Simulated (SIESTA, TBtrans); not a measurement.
# two Na(110) faces with their outer planes 2.6 Å apart: electron transport, first of a series, part 3 of 4

Aim: the trend of the conductance over a series that starts from two Na(110) faces with their outer planes 2.6 Å apart. The current runs along the third cell vector; the first and last atoms are layers of the leads.

SIESTA 5.4.2 and TBtrans 5.4.2; PBE, numerical atomic orbitals (SZP), PseudoDojo norm-conserving files converted to PSML; Green functions with half-infinite leads (the session's first sound run).

So far, transmission at the Fermi level: step 4 (T(E) at 0 V, case gap 2.6 Å) 0.828; step 6 (another cell, case gap 3.1 Å) 0.857; step 8 (another cell, case gap 3.6 Å) 0.749.

## (9) Self-consistent junction, 0 V, case gap 4.1 Å

This step: PBE, numerical atomic orbitals (SZP), PseudoDojo norm-conserving files converted to PSML; periodic run of the junction (SIESTA 5.4.2).

Changed here: gap 4.1 Å.

DEV.fdf reads:

```
SystemLabel DEV
NumberOfAtoms 12
NumberOfSpecies 1
%block ChemicalSpeciesLabel
  1 11 Na
%endblock ChemicalSpeciesLabel
LatticeConstant 1.0 Ang
%block LatticeVectors
  4.200000 0.000000 0.000000
  2.100000 2.969848 0.000000
  0.000000 0.000000 36.768333
%endblock LatticeVectors
AtomicCoordinatesFormat Ang
%block AtomicCoordinatesAndAtomicSpecies
  0.000000 0.000000 1.484924 1
  2.100000 0.000000 4.454773 1
  0.000000 0.000000 7.424621 1
  2.100000 0.000000 10.394470 1
  0.000000 0.000000 13.364318 1
  2.100000 0.000000 16.334167 1
  0.000000 0.000000 20.434167 1
  2.100000 0.000000 23.404015 1
  0.000000 0.000000 26.373864 1
  2.100000 0.000000 29.343712 1
  0.000000 0.000000 32.313561 1
  2.100000 0.000000 35.283409 1
%endblock AtomicCoordinatesAndAtomicSpecies
XC.Functional GGA
XC.Authors PBE
PAO.BasisSize SZP
PAO.EnergyShift 0.01 Ry
PAO.SplitNorm 0.15
Mesh.Cutoff 300 Ry
ElectronicTemperature 300 K
Spin non-polarized
MaxSCFIterations 200
SCF.MustConverge true
SCF.DM.Tolerance 0.0001
SCF.H.Tolerance 0.001 eV
SCF.Mixer.Method Pulay
SCF.Mixer.Weight 0.05
SCF.Mixer.History 10
WriteMullikenPop 1
%block kgrid.MonkhorstPack
  6 0 0 0.0
  0 8 0 0.0
  0 0 2 0.0
%endblock kgrid.MonkhorstPack
%block TS.Elecs
  Left
  Right
%endblock TS.Elecs
%block TS.Elec.Left
  HS ELEC.TSHS
  DM-init bulk
  chemical-potential Left
  semi-inf-direction -A3
  electrode-position 1
  bulk true
  Eta 0.0001 eV
  Out-of-core true
  tbt.Out-of-core false
%endblock TS.Elec.Left
%block TS.Elec.Right
  HS ELEC.TSHS
  DM-init bulk
  chemical-potential Right
  semi-inf-direction +A3
  electrode-position end -1
  bulk true
  Eta 0.0001 eV
  Out-of-core true
  tbt.Out-of-core false
%endblock TS.Elec.Right
%block TS.ChemPots
  Left
  Right
%endblock TS.ChemPots
%block TS.ChemPot.Left
  mu V/2
  contour.eq
    begin
      C-Left
      T-Left
    end
%endblock TS.ChemPot.Left
%block TS.Contour.C-Left
  part circle
  from -80.0 eV + V/2 to -10 kT + V/2
  points 40
  method g-legendre
%endblock TS.Contour.C-Left
%block TS.Contour.T-Left
  part tail
  from prev to inf
  points 10
  method g-fermi
%endblock TS.Contour.T-Left
%block TS.ChemPot.Right
  mu -V/2
  contour.eq
    begin
      C-Right
      T-Right
    end
%endblock TS.ChemPot.Right
%block TS.Contour.C-Right
  part circle
  from -80.0 eV - V/2 to -10 kT - V/2
  points 40
  method g-legendre
%endblock TS.Contour.C-Right
%block TS.Contour.T-Right
  part tail
  from prev to inf
  points 10
  method g-fermi
%endblock TS.Contour.T-Right
TS.Elecs.Neglect.Principal true
TS.Contours.Eq.Pole 2.5 eV
%block TS.Contours.nEq
  neq
%endblock TS.Contours.nEq
%block TS.Contour.nEq.neq
  part line
  from -|V|/2 - 5 kT to |V|/2 + 5 kT
  delta 0.02 eV
  method mid-rule
%endblock TS.Contour.nEq.neq
Diag.ParallelOverK true
SaveElectrostaticPotential true
DM.UseSaveDM true
SolutionMethod diagon
TS.HS.Save true
```

Launch:

```bash
$ OMP_NUM_THREADS=1 mpirun -n 2 siesta DEV.fdf > s3.scf0.out
```

The program printed:

```text
[...]
initatomlists: Number of atoms, orbitals, and projectors:     12    96    96
siesta: k-grid: Number of k-points = 58
Attempting to read DM from file... Failed...
InitMesh: MESH = 40 x 36 x 400 = 576000
[...]
iscf     Eharris(eV)        E_KS(eV)     FreeEng(eV)     dDmax    Ef(eV) dHmax(eV)
[...]
scf:   12   -14918.632523   -14918.632616   -14918.649220  0.000392 -3.212021  0.048802
   scf:   13   -14918.632755   -14918.632733   -14918.649325  0.000342 -3.211834  0.022059
   scf:   14   -14918.632716   -14918.632728   -14918.649333  0.000083 -3.212105  0.001607
   scf:   15   -14918.632725   -14918.632727   -14918.649333  0.000024 -3.212175  0.000373
[...]
SCF Convergence by DM+H criterion
max |DM_out - DM_in|         :     0.0000235768
max |H_out - H_in|      (eV) :     0.0003725449
SCF cycle converged after 15 iterations
siesta:         Total =  -14918.632727
siesta:         Fermi =      -3.212175
Job completed
```

It took 20 s on 2 MPI ranks of Arm Neoverse V1, shared host; peak memory 0.53 GiB.

The potential energy less E_F, planar mean oscillates, so the rows of the table below give means over windows of 2.99 Å about each position, cut where the curve ends. Its maxima inside the range that stand out by 2 % of the span (Å: eV): 2.9: 1.71, 6.0: 1.70, 8.9: 1.71, 11.9: 1.68, 14.8: 1.73, 18.4: 2.77, 21.9: 1.74, 24.9: 1.68, 27.9: 1.71, 30.8: 1.70, 33.8: 1.71. Its minima: 1.5: -5.37, 4.4: -5.33, 7.4: -5.36, 10.4: -5.41, 13.3: -5.37, 16.3: -5.42, 20.4: -5.53, 23.4: -5.37, 26.4: -5.41, 29.3: -5.36, 32.4: -5.33, 35.3: -5.37.

Electrostatic, planar mean. Table of potential energy less E_F, planar mean by z; means over each step:

```csv
z (Å),"potential energy less E_F, planar mean (eV)"
1.50,-0.716
4.49,-0.723
7.48,-0.713
10.46,-0.744
13.46,-0.730
16.45,-0.724
19.44,-0.118
22.43,-0.743
25.42,-0.764
28.41,-0.735
31.40,-0.748
34.38,-0.733
```

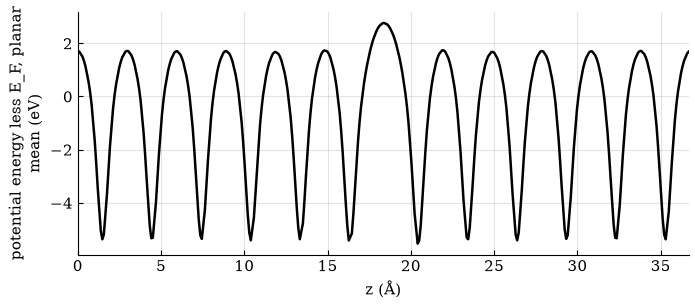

Potential energy less E_F, planar mean, plotted against z.

Counted from each run's Fermi level, the end layer's on-site energies lie 0.0016 eV from those of the bulk electrode, a small step on average.

## (10) Transmission at zero bias, case gap 4.1 Å

This step: PBE, numerical atomic orbitals (SZP), PseudoDojo norm-conserving files converted to PSML; Hamiltonian of the periodic cell between leads' self-energies (TBtrans 5.4.2).

TBT.fdf reads:

```
TS.Voltage 0 eV
TBT.HS DEV.TSHS
%block TBT.k
  12 0 0 0.0
  0 14 0 0.0
  0 0 1 0.0
%endblock TBT.k
%block TBT.Contour.line
  from -1.02 eV to 1.02 eV
  delta 0.04 eV
  method mid-rule
%endblock TBT.Contour.line
TBT.T.Bulk true
TBT.DOS.Gf true
TBT.T.Eig 0
TBT.Elecs.Eta 0.0001 eV
%include DEV.fdf
```

Launch:

```bash
$ OMP_NUM_THREADS=1 mpirun -n 2 tbtrans TBT.fdf > s3.tbt0.out
```

The program printed:

```text
[set-up: chosen lines alone; mixer, timer, moment and ruler lines and repeats of a warning are left out throughout]
                           *  WELCOME TO TBtrans  *
reinit: Reading from file TBT.fdf
reinit: System Label: DEV
tbt: Number of transport k-points = 86
tbt: Electronic temperature (reference)             =  300.0000 K
tbt: No applied bias
tbt:           >> Electrodes <<
tbt: >> Left
tbt:   Chemical shift                               =    0.000000 eV
tbt:   Electronic temperature                       =  300.000000 K
[...]
tbt:   Chemical shift                               =    0.000000 eV
tbt:   Electronic temperature                       =  300.000000 K
tbt:   Electrode self-energy imaginary Eta          =  0.1000E-03 eV
ts:              >> TBtrans contour <<
 Left principal cell is perfect!
 Right principal cell is perfect!
Region (4): [A]-device
  [ 5 -- 8 ]
  [ 1 -- 4 ]
  [ 5 -- 6 ]
  [ 9 -- 12 ]
  [ 7 -- 8 ]
Region (3): [TRI] device region
tbt: [memory] sum of electrode and sparse: 851.375 kB
tbt: Estimated file size of DEV.TBT.nc: 1.663 MB
[...]
Currents (ensure entire Fermi function window):
Left -> Right, V [V] / I [A]:  0.00000     V /  0.00000     A
Left -> Right, V [V] / P [W]:  0.00000     V /  0.00000     W
```

It took 12 s on 2 MPI ranks; peak memory 0.19 GiB.

One spin. The transmission by energy, zero at the Fermi level:

```csv
energy (eV),transmission
-1.000,0.357
-0.880,0.388
-0.760,0.414
-0.640,0.442
-0.520,0.471
-0.400,0.500
-0.280,0.531
-0.160,0.562
-0.040,0.592
0.000,0.604
0.040,0.615
0.160,0.645
0.280,0.675
0.400,0.704
0.520,0.734
0.640,0.763
0.720,0.777
0.760,0.768
0.880,0.741
1.000,0.692
```

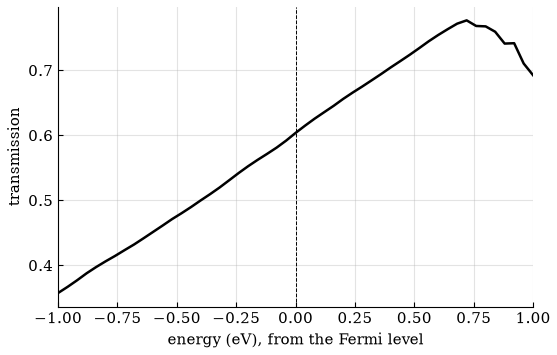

Transmission, plotted against energy.

The conductance is 0.603 G0, 27 % under that of the case gap 2.6 Å. By hand: Mott's formula S = −(π²k²T/3e) d ln T/dE has the factor 7.33 µV/K × eV at 300 K; T(−0.05 eV) = 0.5890 and T(+0.05 eV) = 0.6175 give a slope of 0.472 per eV and S ≈ -3.46 µV/K, against -3.36 from the full integral. Per area that is a resistance of 0.00267 Ω µm², or 0.794 fΩ m² once the contact resistance of the lead's 0.8590 channels (thermal mean) is taken off.

## (11) Self-consistent junction, 0 V, case gap 4.6 Å

This step: PBE, numerical atomic orbitals (SZP), PseudoDojo norm-conserving files converted to PSML; periodic run of the junction (SIESTA 5.4.2).

Changed here: gap 4.6 Å.

Changes to DEV.fdf since step 9:

```diff
@@ -10,3 +10,3 @@
   2.100000 2.969848 0.000000
-  0.000000 0.000000 36.768333
+  0.000000 0.000000 37.268333
 %endblock LatticeVectors
@@ -20,8 +20,8 @@
   2.100000 0.000000 16.334167 1
-  0.000000 0.000000 20.434167 1
-  2.100000 0.000000 23.404015 1
-  0.000000 0.000000 26.373864 1
-  2.100000 0.000000 29.343712 1
-  0.000000 0.000000 32.313561 1
-  2.100000 0.000000 35.283409 1
+  0.000000 0.000000 20.934167 1
+  2.100000 0.000000 23.904015 1
+  0.000000 0.000000 26.873864 1
+  2.100000 0.000000 29.843712 1
+  0.000000 0.000000 32.813561 1
+  2.100000 0.000000 35.783409 1
 %endblock AtomicCoordinatesAndAtomicSpecies
```

Launch:

```bash
$ OMP_NUM_THREADS=1 mpirun -n 2 siesta DEV.fdf > s4.scf0.out
```

The program printed:

```text
[...]
initatomlists: Number of atoms, orbitals, and projectors:     12    96    96
siesta: k-grid: Number of k-points = 58
Attempting to read DM from file... Failed...
InitMesh: MESH = 40 x 36 x 432 = 622080
[...]
iscf     Eharris(eV)        E_KS(eV)     FreeEng(eV)     dDmax    Ef(eV) dHmax(eV)
[...]
scf:   13   -14918.526767   -14918.526748   -14918.543507  0.000347 -3.195464  0.010321
   scf:   14   -14918.526701   -14918.526738   -14918.543479  0.000208 -3.195908  0.029641
   scf:   15   -14918.526715   -14918.526744   -14918.543509  0.000165 -3.196024  0.003448
   scf:   16   -14918.526748   -14918.526746   -14918.543509  0.000015 -3.196024  0.000429
[...]
SCF Convergence by DM+H criterion
max |DM_out - DM_in|         :     0.0000145585
max |H_out - H_in|      (eV) :     0.0004286646
SCF cycle converged after 16 iterations
siesta:         Total =  -14918.526746
siesta:         Fermi =      -3.196024
Job completed
```

The job ended after 23 s (2 MPI ranks; peak memory 0.55 GiB).

The potential energy less E_F, planar mean oscillates, so the rows of the table below give means over windows of 3.02 Å about each position, cut where the curve ends. Its maxima inside the range that stand out by 2 % of the span (Å: eV): 3.0: 1.70, 6.0: 1.69, 9.0: 1.70, 11.9: 1.68, 14.8: 1.74, 18.6: 2.93, 22.3: 1.73, 25.4: 1.68, 28.4: 1.71, 31.3: 1.69, 34.3: 1.70. Its minima: 1.5: -5.38, 4.5: -5.36, 7.4: -5.37, 10.4: -5.38, 13.3: -5.22, 16.3: -5.55, 20.9: -5.50, 23.9: -5.41, 26.8: -5.37, 29.8: -5.37, 32.9: -5.30, 35.8: -5.38.

Electrostatic, planar mean. Table of potential energy less E_F, planar mean by z; means over each step:

```csv
z (Å),"potential energy less E_F, planar mean (eV)"
1.51,-0.696
4.53,-0.706
7.55,-0.690
10.57,-0.733
13.59,-0.708
16.61,-0.697
19.63,0.444
22.65,-0.802
25.67,-0.808
28.69,-0.786
31.71,-0.777
34.73,-0.749
```

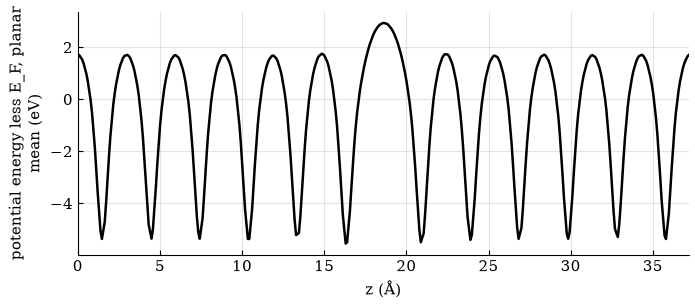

Potential energy less E_F, planar mean, plotted against z.

Counted from each run's Fermi level, the end layer's on-site energies lie 0.0070 eV from those of the bulk electrode, a small step on average.

## (12) Transmission at zero bias, case gap 4.6 Å

This step: PBE, numerical atomic orbitals (SZP), PseudoDojo norm-conserving files converted to PSML; Hamiltonian of the periodic cell between leads' self-energies (TBtrans 5.4.2).

TBT.fdf is that of step 10.

Launch:

```bash
$ OMP_NUM_THREADS=1 mpirun -n 2 tbtrans TBT.fdf > s4.tbt0.out
```

The program printed:

```text
[set-up: chosen lines alone; mixer, timer, moment and ruler lines and repeats of a warning are left out throughout]
                           *  WELCOME TO TBtrans  *
reinit: Reading from file TBT.fdf
reinit: System Label: DEV
tbt: Number of transport k-points = 86
tbt: Electronic temperature (reference)             =  300.0000 K
tbt: No applied bias
tbt:           >> Electrodes <<
tbt: >> Left
tbt:   Chemical shift                               =    0.000000 eV
tbt:   Electronic temperature                       =  300.000000 K
[...]
tbt:   Chemical shift                               =    0.000000 eV
tbt:   Electronic temperature                       =  300.000000 K
tbt:   Electrode self-energy imaginary Eta          =  0.1000E-03 eV
ts:              >> TBtrans contour <<
 Left principal cell is perfect!
 Right principal cell is perfect!
Region (4): [A]-device
  [ 5 -- 8 ]
  [ 1 -- 4 ]
  [ 5 -- 6 ]
  [ 9 -- 12 ]
  [ 7 -- 8 ]
Region (3): [TRI] device region
tbt: [memory] sum of electrode and sparse: 851.375 kB
tbt: Estimated file size of DEV.TBT.nc: 1.663 MB
[...]
Currents (ensure entire Fermi function window):
Left -> Right, V [V] / I [A]:  0.00000     V /  0.00000     A
Left -> Right, V [V] / P [W]:  0.00000     V /  0.00000     W
```

Wall time 12 s (2 MPI ranks); peak memory 0.19 GiB.

One spin. The transmission by energy, zero at the Fermi level:

```csv
energy (eV),transmission
-1.000,0.236
-0.880,0.260
-0.760,0.283
-0.640,0.308
-0.520,0.334
-0.400,0.360
-0.280,0.389
-0.160,0.418
-0.040,0.447
0.000,0.458
0.040,0.468
0.160,0.499
0.280,0.529
0.400,0.560
0.520,0.589
0.640,0.616
0.720,0.628
0.760,0.625
0.880,0.610
1.000,0.578
```

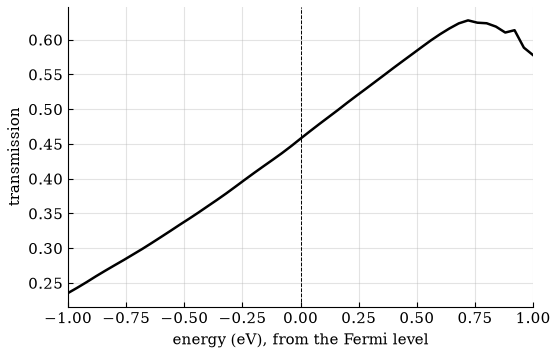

Transmission, plotted against energy.

The conductance is 0.458 G0, 0.55 times that of the case gap 2.6 Å. By hand: Mott's formula S = −(π²k²T/3e) d ln T/dE has the factor 7.33 µV/K × eV at 300 K; T(−0.05 eV) = 0.4445 and T(+0.05 eV) = 0.4708 give a slope of 0.575 per eV and S ≈ -4.22 µV/K, against -4.16 from the full integral. Per area that is a resistance of 0.00352 Ω µm², or 1.64 fΩ m² once the contact resistance of the lead's 0.8590 channels (thermal mean) is taken off.

## (13) The junction at zero bias, case gap 5.2 Å

This step: PBE, numerical atomic orbitals (SZP), PseudoDojo norm-conserving files converted to PSML; periodic run of the junction (SIESTA 5.4.2).

Changed here: gap 5.2 Å.

Changes to DEV.fdf since step 11:

```diff
@@ -10,3 +10,3 @@
   2.100000 2.969848 0.000000
-  0.000000 0.000000 37.268333
+  0.000000 0.000000 37.868333
 %endblock LatticeVectors
@@ -20,8 +20,8 @@
   2.100000 0.000000 16.334167 1
-  0.000000 0.000000 20.934167 1
-  2.100000 0.000000 23.904015 1
-  0.000000 0.000000 26.873864 1
-  2.100000 0.000000 29.843712 1
-  0.000000 0.000000 32.813561 1
-  2.100000 0.000000 35.783409 1
+  0.000000 0.000000 21.534167 1
+  2.100000 0.000000 24.504015 1
+  0.000000 0.000000 27.473864 1
+  2.100000 0.000000 30.443712 1
+  0.000000 0.000000 33.413561 1
+  2.100000 0.000000 36.383409 1
 %endblock AtomicCoordinatesAndAtomicSpecies
```

Launch:

```bash
$ OMP_NUM_THREADS=1 mpirun -n 2 siesta DEV.fdf > s5.scf0.out
```

The program printed:

```text
[...]
initatomlists: Number of atoms, orbitals, and projectors:     12    96    96
siesta: k-grid: Number of k-points = 58
Attempting to read DM from file... Failed...
InitMesh: MESH = 40 x 36 x 432 = 622080
[...]
iscf     Eharris(eV)        E_KS(eV)     FreeEng(eV)     dDmax    Ef(eV) dHmax(eV)
[...]
scf:   15   -14918.429807   -14918.429807   -14918.446357  0.000032 -3.178068  0.001716
   scf:   16   -14918.429819   -14918.429813   -14918.446358  0.000187 -3.178597  0.001576
   scf:   17   -14918.429816   -14918.429815   -14918.446358  0.000016 -3.178616  0.001063
   scf:   18   -14918.429814   -14918.429814   -14918.446358  0.000004 -3.178623  0.000379
[...]
SCF Convergence by DM+H criterion
max |DM_out - DM_in|         :     0.0000044985
max |H_out - H_in|      (eV) :     0.0003791090
SCF cycle converged after 18 iterations
siesta:         Total =  -14918.429814
siesta:         Fermi =      -3.178623
Job completed
```

Run time: 24 s. Hardware: 2 MPI ranks; peak memory 0.55 GiB.

The potential energy less E_F, planar mean oscillates, so the rows of the table below give means over windows of 2.98 Å about each position, cut where the curve ends. Its maxima inside the range that stand out by 2 % of the span (Å: eV): 2.9: 1.68, 6.0: 1.69, 8.9: 1.70, 11.8: 1.67, 14.8: 1.73, 18.9: 3.00, 23.0: 1.73, 25.9: 1.67, 28.9: 1.70, 32.0: 1.68, 34.9: 1.70. Its minima: 1.5: -5.39, 4.4: -5.24, 7.5: -5.35, 10.3: -5.37, 13.4: -5.35, 16.3: -5.56, 21.6: -5.56, 24.5: -5.37, 27.4: -5.40, 30.4: -5.35, 33.4: -5.39, 36.4: -5.39.

Electrostatic, planar mean. Potential energy less E_F, planar mean against z; means over each step:

```csv
z (Å),"potential energy less E_F, planar mean (eV)"
1.49,-0.734
4.47,-0.742
7.45,-0.724
10.43,-0.771
13.41,-0.745
16.39,-0.837
19.37,2.24
22.35,-0.824
25.33,-0.768
28.31,-0.761
31.29,-0.749
34.27,-0.742
37.25,-1.58
```

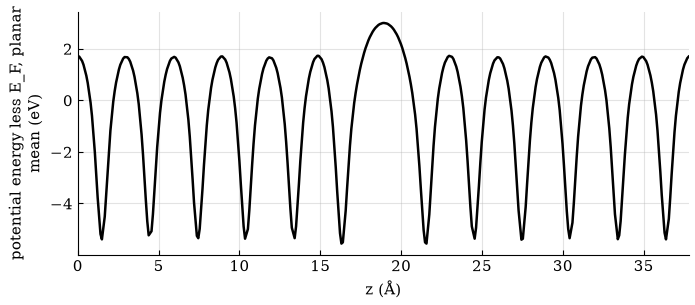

Potential energy less E_F, planar mean, plotted against z.

Counted from each run's Fermi level, the end layer's on-site energies lie 0.012 eV from those of the bulk electrode, a small step on average.

(Part 3 of 4 ends here.)

[Logs are printed without paths, hosts, clocks, repeated set-up lines and the standing remarks that a program may print on its own settings, such as how far it seeks lower states.]

[Hosts, paths, dates, database ids (printed as entryN), source tags and the programs' standing remarks are cut or masked in the printed files.]

[The hand estimate by Mott's formula is printed only where it lies within 25 % of the full integral.]
